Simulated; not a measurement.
C$_{7}$H$_{10}$F$_{3}$GaO$_{2}$ (SMILES CC1=CC(C(F)(F)F)=[O+][Ga-]([CH3])([CH3])[O]1)

```tsv
atom	x (Å)	y (Å)	z (Å)
C	-1.5210	-2.3724	1.3159
C	-0.8626	-1.2023	0.6594
C	-1.6599	-0.2252	0.0326
C	-1.1385	0.8874	-0.5995
C	-2.1033	1.8885	-1.2517
F	-1.9549	3.0923	-0.7001
F	-3.3835	1.5349	-1.1203
F	-1.8418	1.9942	-2.5538
O	0.0679	1.2253	-0.7305
Ga	1.6011	0.2032	-0.0252
C	2.4853	-0.6129	-1.5717
C	2.2865	1.2144	1.5069
O	0.3961	-1.1750	0.7163
H	-1.1448	-3.2916	0.8604
H	-2.6058	-2.3417	1.2354
H	-1.2312	-2.3963	2.3692
H	-2.7306	-0.3524	0.0461
H	3.2015	-1.3750	-1.2564
H	3.0278	0.1363	-2.1524
H	1.7509	-1.0847	-2.2275
H	1.4677	1.5187	2.1618
H	2.8115	2.1142	1.1787
H	2.9864	0.6131	2.0915
```

Geometry: PBE0-D4/def2-TZVP.

Level of theory: RKS PBE0-D4/def2-TZVPP.

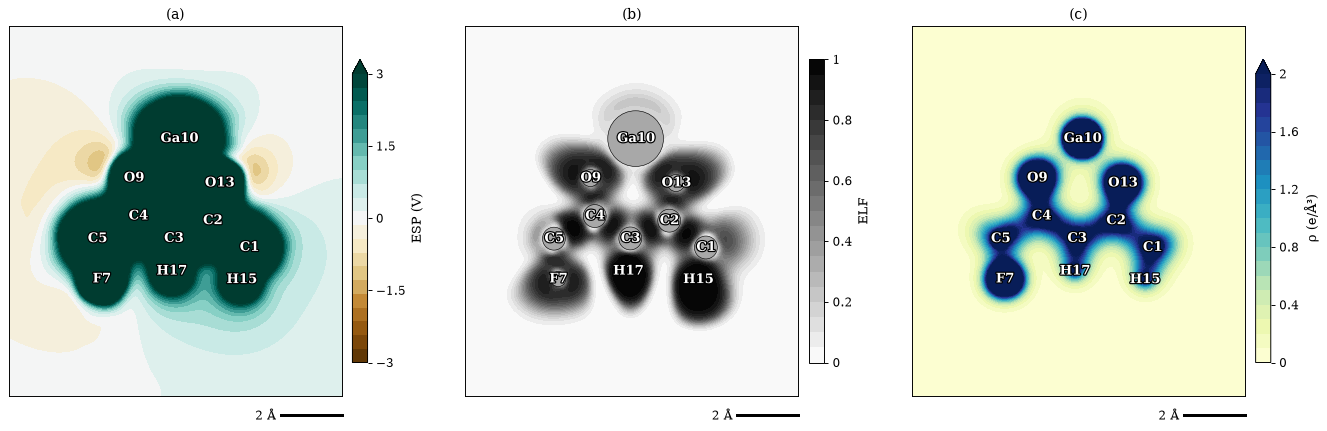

Figure 1. (a) molecular electrostatic potential; (b) electron localisation function; (c) total electron density on the plane of atoms C2, C3 and C4. Grey discs cover the atomic cores in the ELF map.

Question: Read the bonding off the picture.

Answer:
- The plane passes through C, F, O, Ga and H nuclei.
- C–O (1.26 Å): ρ is about 3 e/Å³ halfway; the ELF peaks at about 0.85 between the atoms: a polar covalent bond.
- C–F (1.33 Å): ρ is about 2.4 e/Å³ halfway; the ELF peaks at about 0.85 between the atoms, as expected for a polar covalent bond.
- C–C (1.38 Å): ρ is about 2.2 e/Å³ halfway; the ELF peaks at about 0.95 between the atoms, as expected for a covalent bond.
- Ga–O (1.97 Å): ρ is about 0.58 e/Å³ halfway; the ELF peaks at about 0.90 in the valence shell of O, 0.6 Å from its nucleus, and is about 0.25 at the midpoint.
- C–H (1.08 Å): ρ is about 2.1 e/Å³ halfway; the ELF climbs to about 1 towards the hydrogen, as it does in any bond to H: a covalent bond by its length.
- The ELF also peaks beside F7, O13 and O9, away from the bonds: lone-pair regions.
- In this plane, outside the dense part of the molecule, the potential is most negative (−1.2 V) near O9.

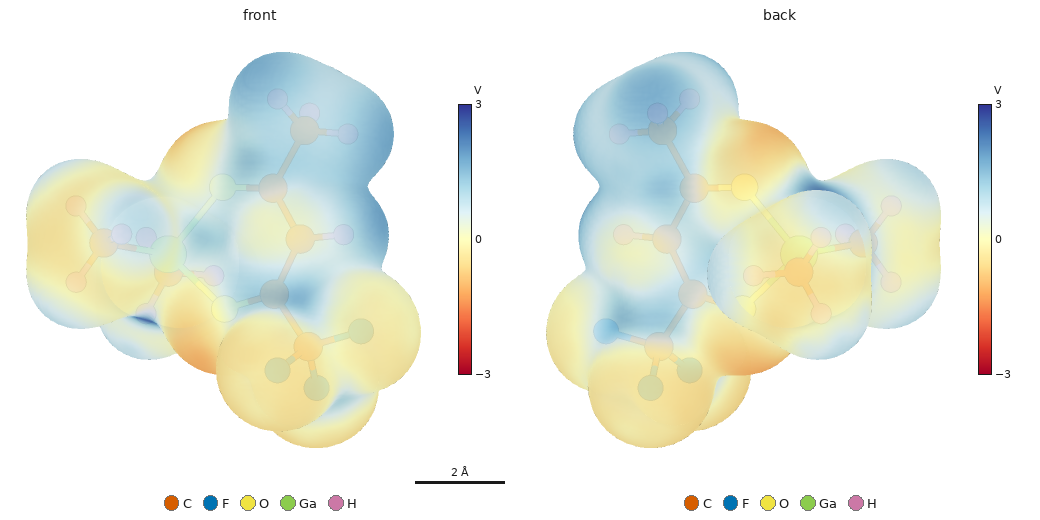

Figure 2. The electrostatic potential painted on the density surface at 0.004 e/bohr³, seen from the front and from behind; red is negative and blue positive.

Question: Where is the surface potential most negative and most positive?

Answer: The most negative region (about −1.1 V) lies over O9, the most positive (about +2.1 V) over Ga10. O9 is a likely acceptor of a hydrogen bond.

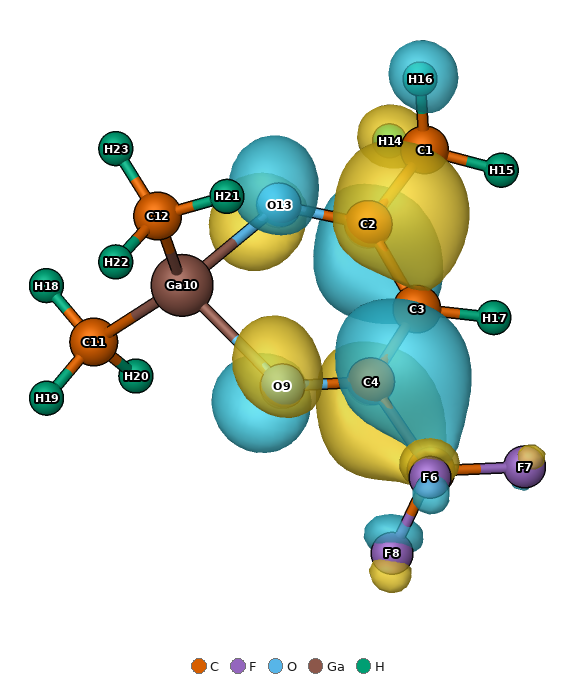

Figure 3. The LUMO at ±0.1 Å⁻³ᐟ² (yellow and cyan are the two phases), seen at a tilt.

Question: Describe this orbital and give its energy.

Answer: By Hirshfeld shares it lies mainly on C4 (about 25 %), C2 (about 25 %), O9 (about 15 %), O13 (about 10 %) and C3 (about 10 %). Its energy is −2.27 eV.

The PBE0-D4/def2-TZVPP single point behind this (23 atoms in its input) took 1.9 s on one NVIDIA H100 GPU, with 11 threads of AMD EPYC 7R13. Launch command: `dft run in.yaml --threads 11 --pin off --events-out ev --progress --plain --max-ram 120832MiB --backend cuda --devices 0, --max-vram 75GiB`. The host was shared with other jobs. The program was a development build.
